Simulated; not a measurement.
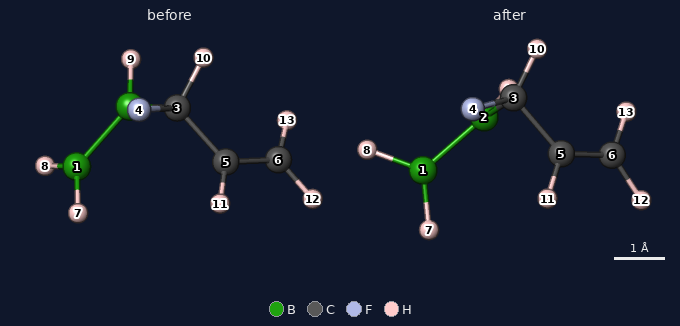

The structure of C$_{3}$H$_{7}$B$_{2}$F (coarse preliminary run) before (left) and after (right) a relaxation, at one scale.

Style: ball-and-stick. Shown at a tilt.

The start comes from a force field.

Method: RKS PBE-D4/def2-SVP. (force threshold 0.03 eV/Å; at most 200 steps)

What changed between the two?

Answer. After 12 accepted moves (13 points after the start) the energy has fallen by 29.8 kcal/mol. Largest force component: 2.5 eV/Å at the start, 0.025 eV/Å at the end. The line search rejected the trial step at point 7 of the run, counted from 0. The atom that moves furthest after the best rigid fit is H9 (1.00 Å). By element the largest moves are H 1.00 Å, B 0.37 Å, C 0.25 Å, F 0.13 Å. Some distances before and after: B2–C5 2.564 → 2.127 Å, B1–H8 1.130 → 1.222 Å, C5–H11 1.053 → 1.104 Å, C3–H10 1.153 → 1.109 Å. Among the angles between lasting bonds that change: B2–C3–C5 113.1° → 87.0°, B2–C3–H10 107.0° → 118.2°, B2–B1–H7 117.7° → 125.2°. Among other motions, groups turn about B1–B2 by about 80°, B2–C3 by about 30°.

The run behind this (13 atoms in its input) took 9 s of wall time on 4 threads of AMD EPYC 9R45. Launch command: `dft run in.yaml --threads 4 --pin off --events-out ev --progress --plain --max-ram 10444MiB`. The host was shared with other jobs. The program was a development build.
